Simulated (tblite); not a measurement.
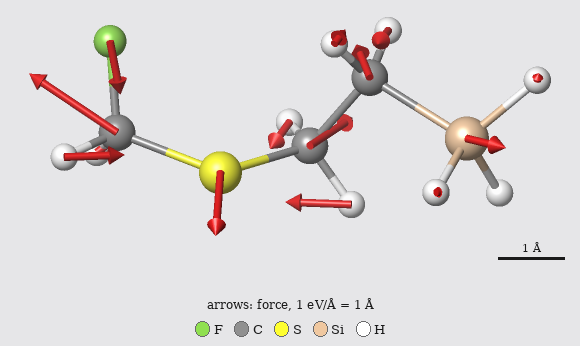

Starting geometry of C₃H₉FSSi with the computed forces as red arrows. The picture is a ball-and-stick view, seen face on.

Method: GFN2-xTB geometry optimisation, gas phase (tblite). 

Is this structure relaxed? If not, where do the atoms go?

Answer. It isn't relaxed: the largest force vector, on a C atom, is 1.63 eV/Å. The final displacements have little in common with the starting forces (cosine between the two patterns 0.08). After 153 geometry steps the energy has fallen by 58.7 kJ/mol. The F atom moves most after the best rigid fit: 1.94 Å. By element the largest moves are F 1.94 Å, H 1.31 Å, S 1.00 Å, C 0.78 Å, Si 0.75 Å. Among the contacts that change: S–Si 3.816 → 3.330 Å, C–F 1.404 → 1.365 Å, C–Si 1.876 → 1.911 Å, C–S 1.778 → 1.810 Å. Among the angles between lasting bonds that change: C–S–C 114.8° → 100.5°, S–C–H 114.0° → 107.1°, C–C–Si 106.4° → 112.9°. Among other motions, groups turn about C–C by about 50°, C–S by about 40°.

The GFN2-xTB geometry optimisation behind this (15 atoms in its input) needed 1.6 s of wall time on one thread of Arm Neoverse N1, with a peak memory of 0.18 GiB. The host was shared, so the time is rough.
